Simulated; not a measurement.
# TiO₂: infrared and Raman lines

A single layer of TiO₂ with a hexagonal cell, 1.9 Å from its lowest to its highest nuclei, with a = 2.989 Å in the plane. The modes were computed with PBE by linear response (a plane-wave cutoff of 420 eV and 12 × 12 × 1 k-points). Each line is drawn with a width of 6 cm⁻¹, chosen for the plot; the lines are those of transverse modes.

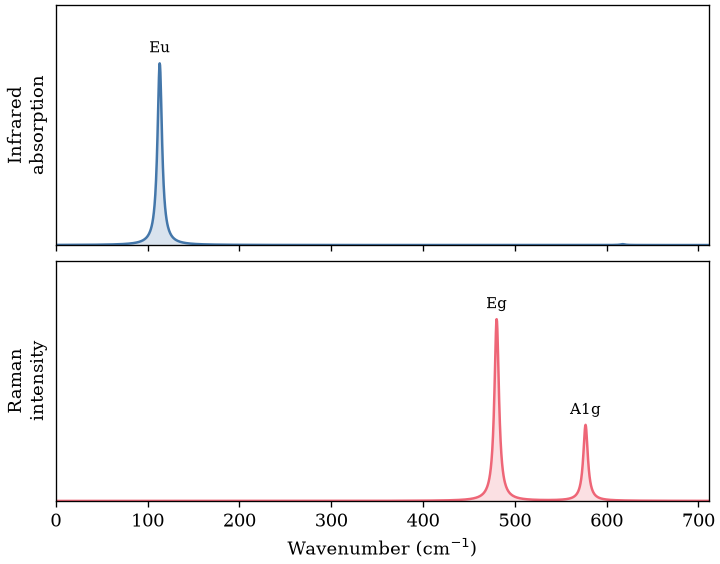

Of the 9 modes at the zone centre three are acoustic. The other 6 lie at four frequencies. Only the Eu mode at 113.2 cm⁻¹ shows in the infrared spectrum. In the Raman spectrum the Eg mode at 480.2 cm⁻¹ stands out. The crystal has a centre of inversion, so no mode shows in both spectra. Away from the zone centre this structure has imaginary frequencies with PBE, so it isn't stable at this level.

| frequency (cm⁻¹) | modes | symmetry | infrared (strongest = 100) | Raman (strongest = 100) |
| --- | --- | --- | --- | --- |
| 113.2 | 2 | Eu | 100 | 0 |
| 480.2 | 2 | Eg | 0 | 100 |
| 577.0 | 1 | A1g | 0 | 42 |
| 617.4 | 1 | A2u | 0.5 | 0 |

Measured cost: 2.2 min on 8 threads of Arm Neoverse V2, shared host (DFPT phonons and Raman tensors, PBE, TiO2, 3 atoms, k-mesh 12×12×1, cutoff 420 eV).
